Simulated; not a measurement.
**Run report: BSiH6ClO2, molecular dynamics (part 1 of 5)**

System: BSiH6ClO2.
Method: RKS PBE-D4/def2-SVP.

It belongs to a series of runs on one base structure; here: dynamics from the highest image of the converged band. Figures and captions count atoms from 1; the log counts them from 0 in places.

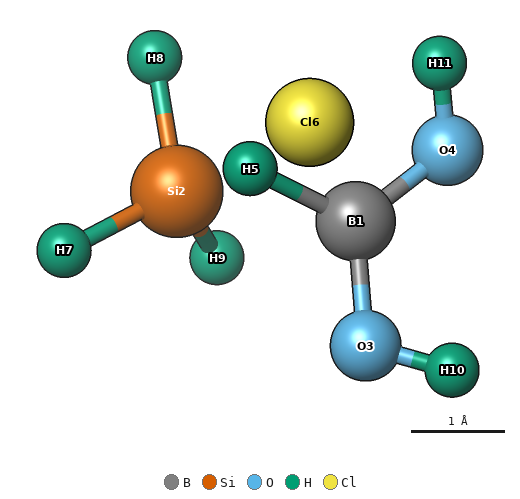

Fig. 1: The starting structure (ball-and-stick view, seen at a tilt; atoms are numbered from 1 in the order of the input). Bond lengths as drawn: B–H 1.41 Å, B–O 1.37 to 1.38 Å, H–O 0.97 to 0.98 Å and H–Si 1.50 Å.

**Input file**
```yaml
crystal:
  periodic: [false, false, false]
  atoms:
    - { symbol: B, position_ang: [-0.658614, 0.34243, -0.147247] }
    - { symbol: Si, position_ang: [1.234933, -0.817265, -0.125053] }
    - { symbol: O, position_ang: [-0.764774, 0.851068, -1.410251] }
    - { symbol: O, position_ang: [-1.678125, -0.338543, 0.476542] }
    - { symbol: H, position_ang: [0.516145, 0.724951, 0.540783] }
    - { symbol: Cl, position_ang: [-0.060063, 2.023009, 1.405154] }
    - { symbol: H, position_ang: [2.482556, -0.145014, -0.616486] }
    - { symbol: H, position_ang: [1.466567, -1.478253, 1.20242] }
    - { symbol: H, position_ang: [0.738692, -1.81503, -1.132155] }
    - { symbol: H, position_ang: [-1.699979, 1.013867, -1.638683] }
    - { symbol: H, position_ang: [-1.577339, -0.361418, 1.444978] }
basis:
  gaussian: { orbitals: def2-SVP }
hamiltonian:
  xc: pbe
  dispersion: d4
md:
  timestep: 0.5
  n_steps: 200
  ensemble: nve
  temperature: 300.0
  initial_velocities: maxwell_boltzmann
  seed: 7543
```

Hardware: 2 threads of AMD EPYC (Zen 4), 64 GiB of memory available, shared host.

Launched with:
```bash
dft run input.yaml --threads 2 --pin off --max-ram 3072MiB --backend cpu --events-out ev --progress --plain --runs-dir out
```

**Output**
```
Engine: dft, x86_64-unknown-linux-gnu
Functional definition: PBE
  parameter kappa = 0.804
  parameter beta = 0.06672455060314922
  exchange = pbe_x(kappa = kappa, mu = beta*pi^2/3)
  correlation = pbe_c(beta = beta)
1179 factors; their error is unknown
mean field evaluation 1: about -25237.1029 eV, gradient 6.7e1 eV
mean field evaluation 2: about -25202.7975 eV, gradient 1.4e2 eV
mean field evaluation 4: about -25244.9518 eV, gradient 7.5e0 eV
mean field evaluation 8: about -25245.1287 eV, gradient 1.9e-1 eV
mean field evaluation 16: about -25245.0636 eV, gradient 3.0e-4 eV
mean field -25245.06355255 eV, -927.7389738377 hartree, gradient 2.6e-5 eV, S^2 0.000000; 0 other end points of the search recorded, 0 dependent functions left out
the calculation of the forces begins
reference -25245.06358648 eV, -927.7389750843 hartree; 29, 29 occupied and 79, 79 virtual orbitals, 1179 factors
md step     0: t =     0.00 fs  T =   300.0 K  F+E_penalty+E_count = -25245.31137791 eV  E_kin = 0.349002 eV  conserved = -25244.96237591 eV  (27 SCF iters)
these checks for a lower state are left out or cut short: starts, cluster_reference, orbital_swaps, neighbouring_geometries, increment
1179 factors; their error is unknown
mean field -25245.05697764 eV, -927.7387322142 hartree, gradient 8.7e-6 eV, S^2 0.000000; 0 other end points of the search recorded, 0 dependent functions left out
the calculation of the forces begins
reference -25245.05701158 eV, -927.7387334615 hartree; 29, 29 occupied and 79, 79 virtual orbitals, 1179 factors
md step     1: t =     0.50 fs  T =   294.4 K  F+E_penalty+E_count = -25245.30481389 eV  E_kin = 0.342499 eV  conserved = -25244.96231500 eV  (31 SCF iters, 3 dispersion substeps)
[... from here on the SCF iterations and repeated set-up lines of each step are left out, up to the last step ...]
md step     2: t =     1.00 fs  T =   278.8 K  F+E_penalty+E_count = -25245.28641133 eV  E_kin = 0.324323 eV  conserved = -25244.96208829 eV  (31 SCF iters, 3 dispersion substeps)
md step     3: t =     1.50 fs  T =   256.3 K  F+E_penalty+E_count = -25245.25985997 eV  E_kin = 0.298107 eV  conserved = -25244.96175279 eV  (32 SCF iters, 3 dispersion substeps)
md step     4: t =     2.00 fs  T =   231.4 K  F+E_penalty+E_count = -25245.23054022 eV  E_kin = 0.269151 eV  conserved = -25244.96138882 eV  (31 SCF iters, 3 dispersion substeps)
md step     5: t =     2.50 fs  T =   209.0 K  F+E_penalty+E_count = -25245.20422529 eV  E_kin = 0.243138 eV  conserved = -25244.96108752 eV  (31 SCF iters, 3 dispersion substeps)
md step     6: t =     3.00 fs  T =   193.2 K  F+E_penalty+E_count = -25245.18565490 eV  E_kin = 0.224728 eV  conserved = -25244.96092687 eV  (31 SCF iters, 3 dispersion substeps)
md step     7: t =     3.50 fs  T =   186.0 K  F+E_penalty+E_count = -25245.17733831 eV  E_kin = 0.216393 eV  conserved = -25244.96094569 eV  (31 SCF iters, 3 dispersion substeps)
md step     8: t =     4.00 fs  T =   187.3 K  F+E_penalty+E_count = -25245.17898994 eV  E_kin = 0.217868 eV  conserved = -25244.96112243 eV  (30 SCF iters, 3 dispersion substeps)
md step     9: t =     4.50 fs  T =   194.7 K  F+E_penalty+E_count = -25245.18788824 eV  E_kin = 0.226510 eV  conserved = -25244.96137843 eV  (30 SCF iters, 3 dispersion substeps)
md step    10: t =     5.00 fs  T =   205.0 K  F+E_penalty+E_count = -25245.20008527 eV  E_kin = 0.238474 eV  conserved = -25244.96161159 eV  (30 SCF iters, 3 dispersion substeps)
md step    11: t =     5.50 fs  T =   215.1 K  F+E_penalty+E_count = -25245.21194317 eV  E_kin = 0.250195 eV  conserved = -25244.96174866 eV  (30 SCF iters, 3 dispersion substeps)
md step    12: t =     6.00 fs  T =   223.0 K  F+E_penalty+E_count = -25245.22122609 eV  E_kin = 0.259443 eV  conserved = -25244.96178275 eV  (30 SCF iters, 3 dispersion substeps)
md step    13: t =     6.50 fs  T =   228.2 K  F+E_penalty+E_count = -25245.22720737 eV  E_kin = 0.265442 eV  conserved = -25244.96176545 eV  (30 SCF iters, 3 dispersion substeps)
md step    14: t =     7.00 fs  T =   230.5 K  F+E_penalty+E_count = -25245.22991895 eV  E_kin = 0.268161 eV  conserved = -25244.96175762 eV  (30 SCF iters, 3 dispersion substeps)
md step    15: t =     7.50 fs  T =   230.0 K  F+E_penalty+E_count = -25245.22928630 eV  E_kin = 0.267511 eV  conserved = -25244.96177551 eV  (29 SCF iters, 3 dispersion substeps)
md step    16: t =     8.00 fs  T =   226.2 K  F+E_penalty+E_count = -25245.22490928 eV  E_kin = 0.263128 eV  conserved = -25244.96178085 eV  (31 SCF iters, 3 dispersion substeps)
md step    17: t =     8.50 fs  T =   219.1 K  F+E_penalty+E_count = -25245.21661098 eV  E_kin = 0.254887 eV  conserved = -25244.96172442 eV  (30 SCF iters, 3 dispersion substeps)
md step    18: t =     9.00 fs  T =   209.4 K  F+E_penalty+E_count = -25245.20519040 eV  E_kin = 0.243604 eV  conserved = -25244.96158611 eV  (30 SCF iters, 3 dispersion substeps)
md step    19: t =     9.50 fs  T =   198.9 K  F+E_penalty+E_count = -25245.19275087 eV  E_kin = 0.231364 eV  conserved = -25244.96138645 eV  (30 SCF iters, 3 dispersion substeps)
md step    20: t =    10.00 fs  T =   190.1 K  F+E_penalty+E_count = -25245.18238008 eV  E_kin = 0.221203 eV  conserved = -25244.96117678 eV  (31 SCF iters, 3 dispersion substeps)
md step    21: t =    10.50 fs  T =   186.0 K  F+E_penalty+E_count = -25245.17736637 eV  E_kin = 0.216354 eV  conserved = -25244.96101209 eV  (31 SCF iters, 3 dispersion substeps)
md step    22: t =    11.00 fs  T =   188.6 K  F+E_penalty+E_count = -25245.18032293 eV  E_kin = 0.219388 eV  conserved = -25244.96093486 eV  (31 SCF iters, 3 dispersion substeps)
md step    23: t =    11.50 fs  T =   199.0 K  F+E_penalty+E_count = -25245.19250031 eV  E_kin = 0.231534 eV  conserved = -25244.96096664 eV  (31 SCF iters, 3 dispersion substeps)
md step    24: t =    12.00 fs  T =   216.9 K  F+E_penalty+E_count = -25245.21343891 eV  E_kin = 0.252335 eV  conserved = -25244.96110430 eV  (31 SCF iters, 3 dispersion substeps)
md step    25: t =    12.50 fs  T =   240.4 K  F+E_penalty+E_count = -25245.24101681 eV  E_kin = 0.279696 eV  conserved = -25244.96132127 eV  (30 SCF iters, 3 dispersion substeps)
md step    26: t =    13.00 fs  T =   266.7 K  F+E_penalty+E_count = -25245.27188442 eV  E_kin = 0.310313 eV  conserved = -25244.96157145 eV  (29 SCF iters, 3 dispersion substeps)
md step    27: t =    13.50 fs  T =   292.6 K  F+E_penalty+E_count = -25245.30221557 eV  E_kin = 0.340418 eV  conserved = -25244.96179751 eV  (29 SCF iters, 3 dispersion substeps)
md step    28: t =    14.00 fs  T =   315.2 K  F+E_penalty+E_count = -25245.32860859 eV  E_kin = 0.366657 eV  conserved = -25244.96195120 eV  (29 SCF iters, 3 dispersion substeps)
md step    29: t =    14.50 fs  T =   332.5 K  F+E_penalty+E_count = -25245.34883800 eV  E_kin = 0.386825 eV  conserved = -25244.96201332 eV  (29 SCF iters, 3 dispersion substeps)
md step    30: t =    15.00 fs  T =   344.0 K  F+E_penalty+E_count = -25245.36214109 eV  E_kin = 0.400139 eV  conserved = -25244.96200187 eV  (29 SCF iters, 3 dispersion substeps)
md step    31: t =    15.50 fs  T =   349.8 K  F+E_penalty+E_count = -25245.36892395 eV  E_kin = 0.406967 eV  conserved = -25244.96195733 eV  (29 SCF iters, 3 dispersion substeps)
md step    32: t =    16.00 fs  T =   350.9 K  F+E_penalty+E_count = -25245.37015432 eV  E_kin = 0.408251 eV  conserved = -25244.96190313 eV  (29 SCF iters, 3 dispersion substeps)
md step    33: t =    16.50 fs  T =   348.3 K  F+E_penalty+E_count = -25245.36699554 eV  E_kin = 0.405174 eV  conserved = -25244.96182168 eV  (29 SCF iters, 3 dispersion substeps)
md step    34: t =    17.00 fs  T =   343.3 K  F+E_penalty+E_count = -25245.36102087 eV  E_kin = 0.399345 eV  conserved = -25244.96167550 eV  (29 SCF iters, 3 dispersion substeps)
md step    35: t =    17.50 fs  T =   338.1 K  F+E_penalty+E_count = -25245.35473781 eV  E_kin = 0.393287 eV  conserved = -25244.96145051 eV  (29 SCF iters, 3 dispersion substeps)
md step    36: t =    18.00 fs  T =   335.7 K  F+E_penalty+E_count = -25245.35176328 eV  E_kin = 0.390574 eV  conserved = -25244.96118932 eV  (30 SCF iters, 3 dispersion substeps)
md step    37: t =    18.50 fs  T =   339.7 K  F+E_penalty+E_count = -25245.35618305 eV  E_kin = 0.395205 eV  conserved = -25244.96097845 eV  (30 SCF iters, 3 dispersion substeps)
md step    38: t =    19.00 fs  T =   352.7 K  F+E_penalty+E_count = -25245.37126449 eV  E_kin = 0.410361 eV  conserved = -25244.96090346 eV  (27 SCF iters, 3 dispersion substeps)
md step    39: t =    19.50 fs  T =   375.8 K  F+E_penalty+E_count = -25245.39817168 eV  E_kin = 0.437167 eV  conserved = -25244.96100483 eV  (29 SCF iters, 3 dispersion substeps)
md step    40: t =    20.00 fs  T =   407.5 K  F+E_penalty+E_count = -25245.43533236 eV  E_kin = 0.474070 eV  conserved = -25244.96126242 eV  (29 SCF iters, 3 dispersion substeps)
md step    41: t =    20.50 fs  T =   444.5 K  F+E_penalty+E_count = -25245.47871176 eV  E_kin = 0.517102 eV  conserved = -25244.96160995 eV  (30 SCF iters, 3 dispersion substeps)
md step    42: t =    21.00 fs  T =   482.1 K  F+E_penalty+E_count = -25245.52280303 eV  E_kin = 0.560839 eV  conserved = -25244.96196442 eV  (29 SCF iters, 3 dispersion substeps)
md step    43: t =    21.50 fs  T =   515.5 K  F+E_penalty+E_count = -25245.56191568 eV  E_kin = 0.599666 eV  conserved = -25244.96224977 eV  (29 SCF iters, 3 dispersion substeps)
md step    44: t =    22.00 fs  T =   540.7 K  F+E_penalty+E_count = -25245.59139101 eV  E_kin = 0.628982 eV  conserved = -25244.96240944 eV  (29 SCF iters, 3 dispersion substeps)
md step    45: t =    22.50 fs  T =   555.4 K  F+E_penalty+E_count = -25245.60853719 eV  E_kin = 0.646127 eV  conserved = -25244.96241002 eV  (29 SCF iters, 3 dispersion substeps)
md step    46: t =    23.00 fs  T =   559.5 K  F+E_penalty+E_count = -25245.61319121 eV  E_kin = 0.650945 eV  conserved = -25244.96224638 eV  (29 SCF iters, 3 dispersion substeps)
md step    47: t =    23.50 fs  T =   555.2 K  F+E_penalty+E_count = -25245.60780119 eV  E_kin = 0.645849 eV  conserved = -25244.96195222 eV  (29 SCF iters, 3 dispersion substeps)
md step    48: t =    24.00 fs  T =   546.1 K  F+E_penalty+E_count = -25245.59688047 eV  E_kin = 0.635276 eV  conserved = -25244.96160453 eV  (29 SCF iters, 3 dispersion substeps)
md step    49: t =    24.50 fs  T =   536.8 K  F+E_penalty+E_count = -25245.58580470 eV  E_kin = 0.624502 eV  conserved = -25244.96130271 eV  (29 SCF iters, 3 dispersion substeps)
md step    50: t =    25.00 fs  T =   531.4 K  F+E_penalty+E_count = -25245.57927728 eV  E_kin = 0.618153 eV  conserved = -25244.96112396 eV  (29 SCF iters, 3 dispersion substeps)
md step    51: t =    25.50 fs  T =   532.1 K  F+E_penalty+E_count = -25245.58012789 eV  E_kin = 0.619042 eV  conserved = -25244.96108624 eV  (28 SCF iters, 3 dispersion substeps)
md step    52: t =    26.00 fs  T =   539.7 K  F+E_penalty+E_count = -25245.58902323 eV  E_kin = 0.627879 eV  conserved = -25244.96114423 eV  (29 SCF iters, 3 dispersion substeps)
md step    53: t =    26.50 fs  T =   553.5 K  F+E_penalty+E_count = -25245.60512516 eV  E_kin = 0.643896 eV  conserved = -25244.96122933 eV  (29 SCF iters, 3 dispersion substeps)
md step    54: t =    27.00 fs  T =   572.3 K  F+E_penalty+E_count = -25245.62712545 eV  E_kin = 0.665831 eV  conserved = -25244.96129482 eV  (29 SCF iters, 3 dispersion substeps)
md step    55: t =    27.50 fs  T =   595.4 K  F+E_penalty+E_count = -25245.65397902 eV  E_kin = 0.692644 eV  conserved = -25244.96133544 eV  (29 SCF iters, 3 dispersion substeps)
md step    56: t =    28.00 fs  T =   622.0 K  F+E_penalty+E_count = -25245.68501934 eV  E_kin = 0.723642 eV  conserved = -25244.96137761 eV  (29 SCF iters, 3 dispersion substeps)
md step    57: t =    28.50 fs  T =   651.7 K  F+E_penalty+E_count = -25245.71957976 eV  E_kin = 0.758124 eV  conserved = -25244.96145552 eV  (28 SCF iters, 3 dispersion substeps)
md step    58: t =    29.00 fs  T =   683.3 K  F+E_penalty+E_count = -25245.75646577 eV  E_kin = 0.794873 eV  conserved = -25244.96159251 eV  (29 SCF iters, 3 dispersion substeps)
md step    59: t =    29.50 fs  T =   715.0 K  F+E_penalty+E_count = -25245.79359332 eV  E_kin = 0.831806 eV  conserved = -25244.96178698 eV  (29 SCF iters, 3 dispersion substeps)
md step    60: t =    30.00 fs  T =   744.4 K  F+E_penalty+E_count = -25245.82800298 eV  E_kin = 0.865994 eV  conserved = -25244.96200890 eV  (29 SCF iters, 3 dispersion substeps)
md step    61: t =    30.50 fs  T =   768.6 K  F+E_penalty+E_count = -25245.85632880 eV  E_kin = 0.894125 eV  conserved = -25244.96220387 eV  (28 SCF iters, 3 dispersion substeps)
md step    62: t =    31.00 fs  T =   785.1 K  F+E_penalty+E_count = -25245.87567708 eV  E_kin = 0.913375 eV  conserved = -25244.96230253 eV  (29 SCF iters, 3 dispersion substeps)
md step    63: t =    31.50 fs  T =   793.0 K  F+E_penalty+E_count = -25245.88473152 eV  E_kin = 0.922493 eV  conserved = -25244.96223876 eV  (29 SCF iters, 3 dispersion substeps)
md step    64: t =    32.00 fs  T =   793.2 K  F+E_penalty+E_count = -25245.88474821 eV  E_kin = 0.922765 eV  conserved = -25244.96198329 eV  (28 SCF iters, 3 dispersion substeps)
md step    65: t =    32.50 fs  T =   789.4 K  F+E_penalty+E_count = -25245.87995242 eV  E_kin = 0.918378 eV  conserved = -25244.96157397 eV  (28 SCF iters, 3 dispersion substeps)
md step    66: t =    33.00 fs  T =   787.2 K  F+E_penalty+E_count = -25245.87688197 eV  E_kin = 0.915754 eV  conserved = -25244.96112783 eV  (28 SCF iters, 3 dispersion substeps)
md step    67: t =    33.50 fs  T =   792.3 K  F+E_penalty+E_count = -25245.88254969 eV  E_kin = 0.921742 eV  conserved = -25244.96080733 eV  (28 SCF iters, 3 dispersion substeps)
md step    68: t =    34.00 fs  T =   809.1 K  F+E_penalty+E_count = -25245.90196260 eV  E_kin = 0.941217 eV  conserved = -25244.96074512 eV  (28 SCF iters, 3 dispersion substeps)
md step    69: t =    34.50 fs  T =   838.2 K  F+E_penalty+E_count = -25245.93612594 eV  E_kin = 0.975156 eV  conserved = -25244.96097022 eV  (28 SCF iters, 3 dispersion substeps)
md step    70: t =    35.00 fs  T =   877.0 K  F+E_penalty+E_count = -25245.98160536 eV  E_kin = 1.020212 eV  conserved = -25244.96139384 eV  (28 SCF iters, 3 dispersion substeps)
md step    71: t =    35.50 fs  T =   919.8 K  F+E_penalty+E_count = -25246.03186775 eV  E_kin = 1.070006 eV  conserved = -25244.96186152 eV  (29 SCF iters, 3 dispersion substeps)
md step    72: t =    36.00 fs  T =   960.5 K  F+E_penalty+E_count = -25246.07962334 eV  E_kin = 1.117391 eV  conserved = -25244.96223246 eV  (28 SCF iters, 3 dispersion substeps)
md step    73: t =    36.50 fs  T =   994.2 K  F+E_penalty+E_count = -25246.11899693 eV  E_kin = 1.156565 eV  conserved = -25244.96243158 eV  (29 SCF iters, 3 dispersion substeps)
md step    74: t =    37.00 fs  T =  1018.0 K  F+E_penalty+E_count = -25246.14673223 eV  E_kin = 1.184277 eV  conserved = -25244.96245504 eV  (28 SCF iters, 3 dispersion substeps)
md step    75: t =    37.50 fs  T =  1031.5 K  F+E_penalty+E_count = -25246.16229981 eV  E_kin = 1.199951 eV  conserved = -25244.96234838 eV  (29 SCF iters, 3 dispersion substeps)
md step    76: t =    38.00 fs  T =  1035.9 K  F+E_penalty+E_count = -25246.16723063 eV  E_kin = 1.205056 eV  conserved = -25244.96217490 eV  (28 SCF iters, 3 dispersion substeps)
md step    77: t =    38.50 fs  T =  1033.4 K  F+E_penalty+E_count = -25246.16413813 eV  E_kin = 1.202145 eV  conserved = -25244.96199271 eV  (28 SCF iters, 3 dispersion substeps)
md step    78: t =    39.00 fs  T =  1026.3 K  F+E_penalty+E_count = -25246.15580614 eV  E_kin = 1.193965 eV  conserved = -25244.96184151 eV  (29 SCF iters, 3 dispersion substeps)
md step    79: t =    39.50 fs  T =  1016.8 K  F+E_penalty+E_count = -25246.14458175 eV  E_kin = 1.182849 eV  conserved = -25244.96173306 eV  (28 SCF iters, 3 dispersion substeps)
md step    80: t =    40.00 fs  T =  1006.2 K  F+E_penalty+E_count = -25246.13219431 eV  E_kin = 1.170543 eV  conserved = -25244.96165116 eV  (29 SCF iters, 3 dispersion substeps)
md step    81: t =    40.50 fs  T =   995.8 K  F+E_penalty+E_count = -25246.11999131 eV  E_kin = 1.158427 eV  conserved = -25244.96156394 eV  (29 SCF iters, 3 dispersion substeps)
md step    82: t =    41.00 fs  T =   986.8 K  F+E_penalty+E_count = -25246.10942393 eV  E_kin = 1.147981 eV  conserved = -25244.96144293 eV  (30 SCF iters, 3 dispersion substeps)
md step    83: t =    41.50 fs  T =   980.9 K  F+E_penalty+E_count = -25246.10246034 eV  E_kin = 1.141170 eV  conserved = -25244.96128986 eV  (30 SCF iters, 3 dispersion substeps)
md step    84: t =    42.00 fs  T =   980.3 K  F+E_penalty+E_count = -25246.10152178 eV  E_kin = 1.140368 eV  conserved = -25244.96115329 eV  (30 SCF iters, 3 dispersion substeps)
md step    85: t =    42.50 fs  T =   986.5 K  F+E_penalty+E_count = -25246.10872507 eV  E_kin = 1.147614 eV  conserved = -25244.96111107 eV  (29 SCF iters, 3 dispersion substeps)
md step    86: t =    43.00 fs  T =  1000.1 K  F+E_penalty+E_count = -25246.12471064 eV  E_kin = 1.163491 eV  conserved = -25244.96121962 eV  (29 SCF iters, 3 dispersion substeps)
md step    87: t =    43.50 fs  T =  1019.8 K  F+E_penalty+E_count = -25246.14780455 eV  E_kin = 1.186335 eV  conserved = -25244.96146976 eV  (29 SCF iters, 3 dispersion substeps)
md step    88: t =    44.00 fs  T =  1042.2 K  F+E_penalty+E_count = -25246.17418523 eV  E_kin = 1.212401 eV  conserved = -25244.96178385 eV  (28 SCF iters, 3 dispersion substeps)
md step    89: t =    44.50 fs  T =  1063.3 K  F+E_penalty+E_count = -25246.19906873 eV  E_kin = 1.237008 eV  conserved = -25244.96206104 eV  (29 SCF iters, 3 dispersion substeps)
md step    90: t =    45.00 fs  T =  1079.7 K  F+E_penalty+E_count = -25246.21824257 eV  E_kin = 1.256011 eV  conserved = -25244.96223200 eV  (29 SCF iters, 3 dispersion substeps)
md step    91: t =    45.50 fs  T =  1089.0 K  F+E_penalty+E_count = -25246.22917281 eV  E_kin = 1.266898 eV  conserved = -25244.96227435 eV  (29 SCF iters, 3 dispersion substeps)
md step    92: t =    46.00 fs  T =  1091.0 K  F+E_penalty+E_count = -25246.23137723 eV  E_kin = 1.269175 eV  conserved = -25244.96220217 eV  (29 SCF iters, 3 dispersion substeps)
md step    93: t =    46.50 fs  T =  1086.7 K  F+E_penalty+E_count = -25246.22620824 eV  E_kin = 1.264161 eV  conserved = -25244.96204707 eV  (30 SCF iters, 3 dispersion substeps)
md step    94: t =    47.00 fs  T =  1078.4 K  F+E_penalty+E_count = -25246.21634769 eV  E_kin = 1.254507 eV  conserved = -25244.96184108 eV  (30 SCF iters, 3 dispersion substeps)
md step    95: t =    47.50 fs  T =  1069.0 K  F+E_penalty+E_count = -25246.20524392 eV  E_kin = 1.243625 eV  conserved = -25244.96161881 eV  (29 SCF iters, 3 dispersion substeps)
md step    96: t =    48.00 fs  T =  1061.7 K  F+E_penalty+E_count = -25246.19654032 eV  E_kin = 1.235126 eV  conserved = -25244.96141449 eV  (28 SCF iters, 3 dispersion substeps)
md step    97: t =    48.50 fs  T =  1059.2 K  F+E_penalty+E_count = -25246.19351839 eV  E_kin = 1.232258 eV  conserved = -25244.96126064 eV  (28 SCF iters, 3 dispersion substeps)
md step    98: t =    49.00 fs  T =  1063.7 K  F+E_penalty+E_count = -25246.19860701 eV  E_kin = 1.237429 eV  conserved = -25244.96117796 eV  (29 SCF iters, 3 dispersion substeps)
md step    99: t =    49.50 fs  T =  1076.1 K  F+E_penalty+E_count = -25246.21309363 eV  E_kin = 1.251926 eV  conserved = -25244.96116737 eV  (28 SCF iters, 3 dispersion substeps)
md step   100: t =    50.00 fs  T =  1096.8 K  F+E_penalty+E_count = -25246.23713356 eV  E_kin = 1.275919 eV  conserved = -25244.96121414 eV  (29 SCF iters, 3 dispersion substeps)
md step   101: t =    50.50 fs  T =  1124.9 K  F+E_penalty+E_count = -25246.26996766 eV  E_kin = 1.308660 eV  conserved = -25244.96130734 eV  (28 SCF iters, 3 dispersion substeps)
md step   102: t =    51.00 fs  T =  1159.3 K  F+E_penalty+E_count = -25246.31007013 eV  E_kin = 1.348614 eV  conserved = -25244.96145621 eV  (28 SCF iters, 3 dispersion substeps)
```

Timing: the PBE-D4/def2-SVP dynamics run behind this (11 atoms in its input) needed 3.8 min (wall time) on 2 threads of AMD EPYC 9R14 (Zen 4). The machine was shared, and the program was a development build.
